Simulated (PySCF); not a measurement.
## Geometry relaxation of PH3O4

- system: PH3O4, SMILES O=P(O)(O)O
- method: PBE0-D3(BJ)/def2-TZVP geometry optimisation, gas phase (PySCF 2.14.0)

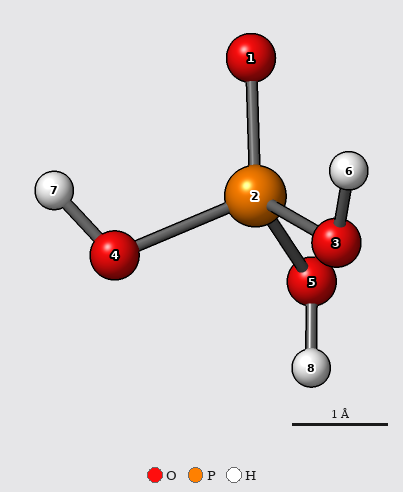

**Figure 1.** The input geometry (ball-and-stick view, seen at a tilt; atoms are numbered from 1 in the order of the input).

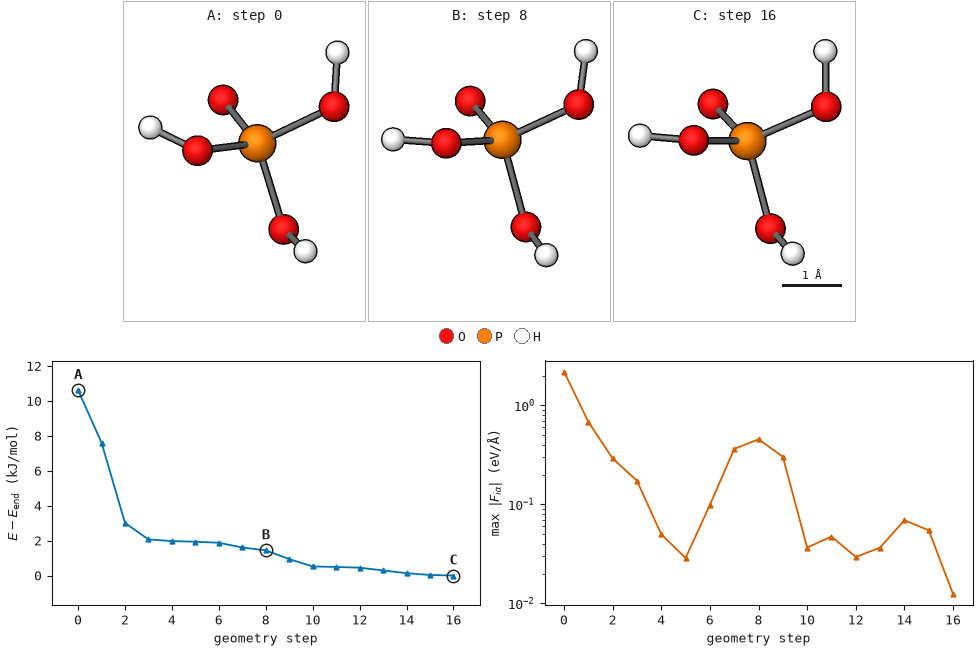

**Figure 2.** Frames of the relaxation (ball-and-stick view, seen at a tilt) above the curves, on which the letters mark them (steps are counted from 0).

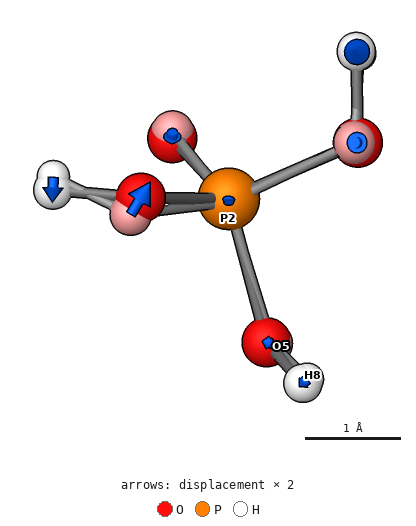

**Figure 3.** Start (faint) and end (solid) with the displacements as blue arrows, magnified 2 times (ball-and-stick view, seen at a tilt). The two geometries are laid on each other by the best rigid fit. Over 16 geometry steps the energy falls by 10.6 kJ/mol. Largest force component: 2.2 eV/Å at the start, 0.012 eV/Å at the end. O4 moves most after the best rigid fit: 0.21 Å. Largest moves by element: O 0.21 Å, H 0.20 Å, P 0.05 Å. Among the contacts that change: P2–O4 1.632 → 1.597 Å, O4–H7 0.937 → 0.963 Å, P2–O3 1.610 → 1.587 Å, O1–P2 1.475 → 1.454 Å. Among the angles that change: P2–O5–H8 109.7° → 114.1°, P2–O3–H6 108.5° → 112.6°, O1–P2–O5 116.9° → 113.7°. (Atoms are counted from 1 in the order of the input.)

The input that produced these results follows, with the program's output.

### Input
```
{"job": {"xc": "PBE0", "basis": "def2-TZVP", "d3": "d3bj", "grid": 2, "shake": 0.01, "kind": "geom"}, "charge": 0, "multiplicity": 1}
O      0.609000    -0.250150     1.626000
P      0.003350    -0.110460     0.288810
O     -0.561750     1.346840    -0.097240
O      1.069240    -0.429280    -0.904620
O     -1.234330    -1.035940    -0.035580
H     -0.165500     1.998400     0.501980
H      1.884750    -0.684860    -0.521350
H     -1.549640    -0.853690    -0.910470
```

The first line tells a small driver script what to run in PySCF; the rest is the geometry in Å.

Launched with:
```bash
OMP_NUM_THREADS=1 python <driver script> task.json out
```

### The program's output
```
step   0  E = -643.89947494  max force = 0.042656
step   1  E = -643.90061869  max force = 0.013292
step   2  E = -643.90237213  max force = 0.005657
step   3  E = -643.90273198  max force = 0.003374
step   4  E = -643.90276786  max force = 0.000970
step   5  E = -643.90278194  max force = 0.000558
step   6  E = -643.90280450  max force = 0.001917
step   7  E = -643.90290772  max force = 0.007061
step   8  E = -643.90297014  max force = 0.008840
step   9  E = -643.90316108  max force = 0.005899
step  10  E = -643.90332194  max force = 0.000712
step  11  E = -643.90333203  max force = 0.000920
step  12  E = -643.90334891  max force = 0.000571
step  13  E = -643.90340862  max force = 0.000712
step  14  E = -643.90346791  max force = 0.001345
step  15  E = -643.90350724  max force = 0.001065
step  16  E = -643.90352024  max force = 0.000241
optimisation converged
```

### Trajectory as extended XYZ (Å, eV, eV/Å), 17 frames, from step=0 to step=16
```
8
Properties=species:S:1:pos:R:3:forces:R:3 step=0 energy=-17521.39717
O     0.6090   -0.2501    1.6260   -0.7458   0.1232  -1.0262
P     0.0034   -0.1105    0.2888    1.3469   0.1618   0.1745
O    -0.5617    1.3468   -0.0972    0.4157  -0.4728   0.4810
O     1.0692   -0.4293   -0.9046   -2.1935   0.6904   0.1333
O    -1.2343   -1.0359   -0.0356    0.5582   0.0627   0.7461
H    -0.1655    1.9984    0.5020   -0.1531  -0.1090  -0.2529
H     1.8847   -0.6849   -0.5213    1.3016  -0.4417   0.6028
H    -1.5496   -0.8537   -0.9105   -0.5301  -0.0146  -0.8588
8
Properties=species:S:1:pos:R:3:forces:R:3 step=1 energy=-17521.42829
O    -0.1136   -0.0224    1.7354    0.3956  -0.0447   0.6835
P    -0.0545   -0.0631    0.2909   -0.4597  -0.2159  -0.6521
O    -0.2982    1.3308   -0.4299    0.0614   0.0292  -0.1833
O     1.2776   -0.5746   -0.4076    0.1926  -0.1071  -0.0201
O    -1.1937   -0.9769   -0.3216    0.1100  -0.0426  -0.1458
H    -0.2300    2.0458    0.2062   -0.0256   0.1565   0.0672
H     2.0228   -0.8422    0.1449   -0.4617   0.1387   0.0894
H    -1.3625   -0.9162   -1.2691    0.1873   0.0860   0.1612
8
Properties=species:S:1:pos:R:3:forces:R:3 step=2 energy=-17521.47601
O    -0.0407   -0.0408    1.7408    0.0305   0.0364   0.0981
P    -0.0663   -0.0618    0.2868   -0.0864  -0.0727  -0.0856
O    -0.3080    1.3381   -0.4327   -0.0788  -0.0432   0.0610
O     1.2523   -0.5776   -0.4204    0.2909  -0.0578  -0.2512
O    -1.1847   -0.9915   -0.3282   -0.1183   0.0910   0.0928
H    -0.2346    2.0626    0.1967   -0.0227   0.0024  -0.0164
H     1.9519   -0.8399    0.1820   -0.0648   0.0113   0.1443
H    -1.3221   -0.9078   -1.2757    0.0497   0.0325  -0.0429
8
Properties=species:S:1:pos:R:3:forces:R:3 step=3 energy=-17521.48580
O    -0.0074   -0.0442    1.7349   -0.0102  -0.0167  -0.0739
P    -0.0575   -0.0698    0.2788   -0.0428   0.1065   0.1249
O    -0.3212    1.3289   -0.4352    0.0094   0.0045   0.0381
O     1.2669   -0.5855   -0.4291    0.0176   0.0229  -0.1735
O    -1.1926   -0.9813   -0.3281   -0.0381  -0.0389   0.0615
H    -0.2564    2.0572    0.1914    0.0038  -0.0322  -0.0258
H     1.9327   -0.8407    0.2127    0.0709  -0.0414   0.1150
H    -1.3165   -0.8834   -1.2762   -0.0107  -0.0047  -0.0664
8
Properties=species:S:1:pos:R:3:forces:R:3 step=4 energy=-17521.48678
O    -0.0045   -0.0470    1.7324   -0.0121  -0.0073  -0.0282
P    -0.0575   -0.0686    0.2769   -0.0020   0.0443   0.0499
O    -0.3222    1.3306   -0.4344   -0.0034  -0.0238   0.0048
O     1.2705   -0.5819   -0.4324    0.0134   0.0217  -0.0487
O    -1.1938   -0.9820   -0.3277   -0.0116  -0.0040   0.0052
H    -0.2550    2.0576    0.1922    0.0070   0.0003  -0.0005
H     1.9283   -0.8409    0.2195    0.0094  -0.0215   0.0250
H    -1.3179   -0.8866   -1.2773   -0.0007  -0.0096  -0.0074
8
Properties=species:S:1:pos:R:3:forces:R:3 step=5 energy=-17521.48716
O    -0.0053   -0.0486    1.7317   -0.0001   0.0003   0.0047
P    -0.0573   -0.0664    0.2767    0.0024  -0.0104  -0.0170
O    -0.3241    1.3322   -0.4332   -0.0092  -0.0128  -0.0022
O     1.2728   -0.5762   -0.4348    0.0127   0.0260   0.0287
O    -1.1929   -0.9821   -0.3276   -0.0043   0.0096  -0.0095
H    -0.2535    2.0591    0.1930    0.0077   0.0086   0.0021
H     1.9239   -0.8453    0.2215   -0.0169  -0.0132  -0.0204
H    -1.3157   -0.8914   -1.2781    0.0077  -0.0081   0.0136
8
Properties=species:S:1:pos:R:3:forces:R:3 step=6 energy=-17521.48777
O    -0.0072   -0.0509    1.7312    0.0094   0.0069   0.0415
P    -0.0580   -0.0626    0.2767    0.0179  -0.0625  -0.0787
O    -0.3289    1.3355   -0.4303   -0.0214  -0.0006  -0.0118
O     1.2764   -0.5635   -0.4370    0.0024   0.0292   0.0986
O    -1.1910   -0.9825   -0.3277    0.0066   0.0259  -0.0153
H    -0.2504    2.0632    0.1940    0.0102   0.0108   0.0029
H     1.9156   -0.8568    0.2222   -0.0406  -0.0046  -0.0609
H    -1.3086   -0.9013   -1.2800    0.0154  -0.0051   0.0238
8
Properties=species:S:1:pos:R:3:forces:R:3 step=7 energy=-17521.49058
O    -0.0213   -0.0607    1.7335    0.0399   0.0384   0.1783
P    -0.0630   -0.0404    0.2811    0.0899  -0.2632  -0.3117
O    -0.3593    1.3532   -0.4127   -0.0708   0.0603  -0.0497
O     1.2954   -0.4881   -0.4400   -0.0792  -0.0155   0.3631
O    -1.1779   -0.9833   -0.3291    0.0470   0.0680  -0.0422
H    -0.2331    2.0863    0.1969    0.0257   0.0275   0.0089
H     1.8624   -0.9293    0.2088   -0.0973   0.0682  -0.2145
H    -1.2554   -0.9566   -1.2892    0.0448   0.0162   0.0677
8
Properties=species:S:1:pos:R:3:forces:R:3 step=8 energy=-17521.49228
O    -0.0413   -0.0660    1.7412    0.0476   0.0592   0.2398
P    -0.0699   -0.0227    0.2902    0.1469  -0.3419  -0.4007
O    -0.3854    1.3670   -0.3955   -0.0975   0.1023  -0.0636
O     1.3080   -0.4235   -0.4303   -0.1615  -0.1257   0.4546
O    -1.1643   -0.9850   -0.3309    0.0759   0.0770  -0.0601
H    -0.2151    2.1057    0.1962    0.0305   0.0311   0.0104
H     1.8137   -0.9912    0.1722   -0.0926   0.1587  -0.2632
H    -1.1978   -1.0031   -1.2940    0.0507   0.0392   0.0828
8
Properties=species:S:1:pos:R:3:forces:R:3 step=9 energy=-17521.49748
O    -0.0486   -0.0615    1.7472    0.0396   0.0382   0.1626
P    -0.0737   -0.0225    0.2951    0.1074  -0.2364  -0.2745
O    -0.3935    1.3674   -0.3917   -0.0803   0.0675  -0.0414
O     1.3024   -0.4168   -0.4242   -0.0870  -0.0873   0.3033
O    -1.1610   -0.9872   -0.3315    0.0376   0.0583  -0.0277
H    -0.2092    2.1079    0.1941    0.0263   0.0128   0.0022
H     1.8132   -1.0003    0.1546   -0.0798   0.1186  -0.1686
H    -1.1816   -1.0058   -1.2943    0.0362   0.0284   0.0440
8
Properties=species:S:1:pos:R:3:forces:R:3 step=10 energy=-17521.50185
O    -0.0620   -0.0567    1.7619    0.0013  -0.0056  -0.0082
P    -0.0830   -0.0203    0.3075    0.0083   0.0094   0.0067
O    -0.4219    1.3678   -0.3793   -0.0366   0.0149   0.0056
O     1.2960   -0.3847   -0.4064    0.0015  -0.0162  -0.0035
O    -1.1527   -0.9914   -0.3336   -0.0047  -0.0098   0.0066
H    -0.1893    2.1127    0.1839    0.0176   0.0001  -0.0075
H     1.7918   -1.0280    0.1106    0.0176   0.0024   0.0132
H    -1.1310   -1.0180   -1.2954   -0.0050   0.0048  -0.0128
8
Properties=species:S:1:pos:R:3:forces:R:3 step=11 energy=-17521.50213
O    -0.0510   -0.0560    1.7577   -0.0063  -0.0146  -0.0256
P    -0.0807   -0.0266    0.3029   -0.0122   0.0431   0.0469
O    -0.4185    1.3628   -0.3852   -0.0225  -0.0194   0.0116
O     1.2922   -0.4053   -0.4124    0.0214   0.0240  -0.0473
O    -1.1582   -0.9923   -0.3322   -0.0088  -0.0033   0.0057
H    -0.1926    2.1064    0.1825    0.0205  -0.0022  -0.0110
H     1.8119   -1.0060    0.1305    0.0151  -0.0214   0.0313
H    -1.1553   -1.0016   -1.2946   -0.0072  -0.0062  -0.0116
8
Properties=species:S:1:pos:R:3:forces:R:3 step=12 energy=-17521.50259
O    -0.0532   -0.0590    1.7588   -0.0047  -0.0066  -0.0128
P    -0.0822   -0.0255    0.3043   -0.0062   0.0169   0.0274
O    -0.4246    1.3631   -0.3825   -0.0206  -0.0157   0.0132
O     1.2935   -0.3978   -0.4107    0.0107   0.0096  -0.0294
O    -1.1574   -0.9937   -0.3319    0.0032   0.0019  -0.0032
H    -0.1855    2.1076    0.1786    0.0189  -0.0002  -0.0117
H     1.8092   -1.0071    0.1271    0.0039  -0.0041   0.0186
H    -1.1519   -1.0064   -1.2944   -0.0052  -0.0017  -0.0022
8
Properties=species:S:1:pos:R:3:forces:R:3 step=13 energy=-17521.50421
O    -0.0558   -0.0747    1.7644   -0.0030   0.0069   0.0124
P    -0.0897   -0.0266    0.3110   -0.0091  -0.0340  -0.0271
O    -0.4564    1.3579   -0.3700   -0.0096   0.0006   0.0249
O     1.2939   -0.3715   -0.4065   -0.0096  -0.0366   0.0120
O    -1.1561   -1.0027   -0.3293    0.0365   0.0109  -0.0195
H    -0.1471    2.1067    0.1499    0.0094   0.0060  -0.0167
H     1.8085   -0.9919    0.1219   -0.0144   0.0363  -0.0115
H    -1.1495   -1.0160   -1.2923   -0.0002   0.0100   0.0254
8
Properties=species:S:1:pos:R:3:forces:R:3 step=14 energy=-17521.50583
O    -0.0501   -0.1013    1.7716   -0.0058   0.0149   0.0313
P    -0.0988   -0.0338    0.3199   -0.0096  -0.0692  -0.0601
O    -0.5008    1.3461   -0.3502    0.0229   0.0097   0.0262
O     1.2904   -0.3471   -0.4051   -0.0239  -0.0542   0.0357
O    -1.1569   -1.0168   -0.3233    0.0516   0.0107  -0.0243
H    -0.0948    2.0975    0.0943   -0.0051   0.0081  -0.0163
H     1.8230   -0.9489    0.1286   -0.0335   0.0632  -0.0342
H    -1.1640   -1.0144   -1.2867    0.0034   0.0167   0.0417
8
Properties=species:S:1:pos:R:3:forces:R:3 step=15 energy=-17521.50689
O    -0.0409   -0.1202    1.7748   -0.0034   0.0109   0.0283
P    -0.1032   -0.0438    0.3240   -0.0064  -0.0459  -0.0547
O    -0.5225    1.3348   -0.3390    0.0178   0.0113   0.0136
O     1.2848   -0.3432   -0.4095   -0.0138  -0.0392   0.0391
O    -1.1601   -1.0274   -0.3176    0.0407   0.0063  -0.0127
H    -0.0644    2.0853    0.0530   -0.0097   0.0040  -0.0089
H     1.8434   -0.9018    0.1434   -0.0286   0.0398  -0.0344
H    -1.1893   -1.0024   -1.2800    0.0034   0.0128   0.0297
8
Properties=species:S:1:pos:R:3:forces:R:3 step=16 energy=-17521.50725
O    -0.0377   -0.1202    1.7746    0.0034   0.0064   0.0054
P    -0.1027   -0.0475    0.3233   -0.0060  -0.0056  -0.0087
O    -0.5223    1.3311   -0.3407   -0.0007  -0.0043   0.0051
O     1.2817   -0.3506   -0.4129    0.0011  -0.0065   0.0092
O    -1.1598   -1.0311   -0.3154    0.0124   0.0028  -0.0042
H    -0.0646    2.0830    0.0488   -0.0037   0.0017  -0.0026
H     1.8514   -0.8877    0.1482   -0.0036   0.0030  -0.0074
H    -1.1981   -0.9958   -1.2768   -0.0028   0.0025   0.0032
```

### Results in brief

| quantity | value |
| --- | --- |
| outcome | converged |
| total energy | −643.903520 hartree |
| dipole moment | 3.26 D |
| point group | C1 |
| hardware | 1 CPU thread, shared host |
| wall time | 2.5 min |
| peak memory | 0.77 GiB |

Hardware: one thread of Intel Xeon at 2.3 GHz. The machine was shared with other jobs.
